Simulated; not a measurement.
The input:

```
crystal:
  lattice:
    - [4.4431004853, 0.0, 0.0]
    - [-2.2215502426, 3.8478378919, 0.0]
    - [0.0, 0.0, 32.0]
  atoms:
    - { symbol: Si, position: [0.3333333333, 0.6666666667, 0.5106664678] }
    - { symbol: Sn, position: [0.6666666667, 0.3333333333, 0.4897628212] }
    - { symbol: F, position: [0.3333333333, 0.6666666667, 0.5618428394] }
    - { symbol: F, position: [0.6666666667, 0.3333333333, 0.4289778715] }
  periodic: [true, true, false]
basis:
  ecutwfc: 420
kpoints:
  mp_grid: { grid: [9, 9, 1] }
  band_path:
    path:
      - [0, 0, 0]
      - [0.5, 0, 0]
      - [0.333333333333, 0.333333333333, 0]
      - [0, 0, 0]
    npoints: 8
hamiltonian:
  xc: pbe
  dispersion: d3bj
scf:
  occupations: { method: gaussian, width: 0.02 }
output:
  forces: true
  stress: true
  eigenvalues: true
efield:
  axis: 3
  amplitude: 0.1
```

Predict the main features of the band structure. The path is Γ–M–K–Γ.

The material is gapped. The gap along this path is 0.41 eV and direct: both edges lie at Γ. Two bands meet at the valence-band top at Γ: it is doubly degenerate (spin aside). The direct gaps are 2.58 eV at M and 0.41 eV at Γ.

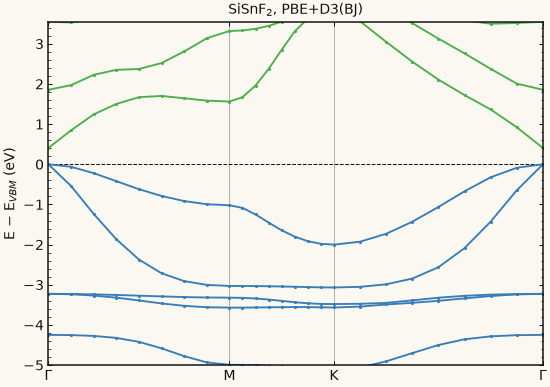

Band structure. Energies are counted from the top of the valence band.

Cost: the PBE+D3(BJ) single point behind this (4 atoms in its input) took 36 s (wall time) on one thread (processor not recorded). The program was a development build.
